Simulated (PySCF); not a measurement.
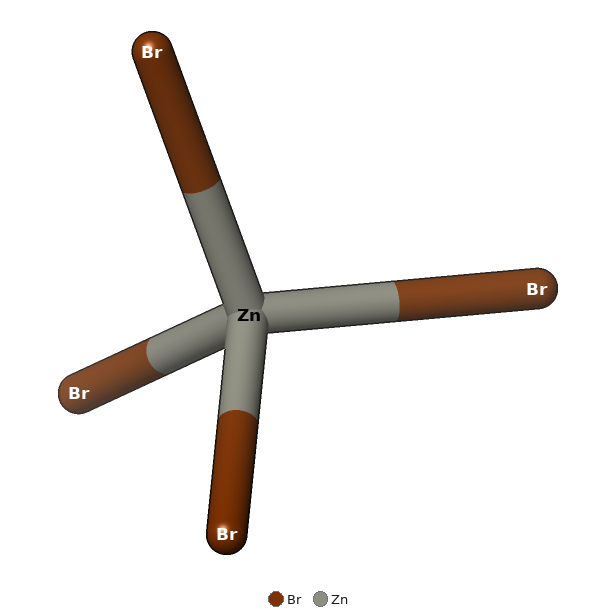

State: charge −2, singlet. Computed geometry: PBE0-D3(BJ)/def2-SVP optimisation. No frequency run is at hand to confirm it as a minimum. Method: CAM-B3LYP/def2-SVPD, gas phase (PySCF 2.14.0).

> What is the mean static polarisability?

149.0 bohr³.

> Estimate the HOMO energy (Kohn–Sham orbital).

−1.19 eV.

Timing: the TDDFT CAM-B3LYP/def2-SVPD run behind this (5 atoms in its input) took 6.4 min on one thread (processor not recorded).
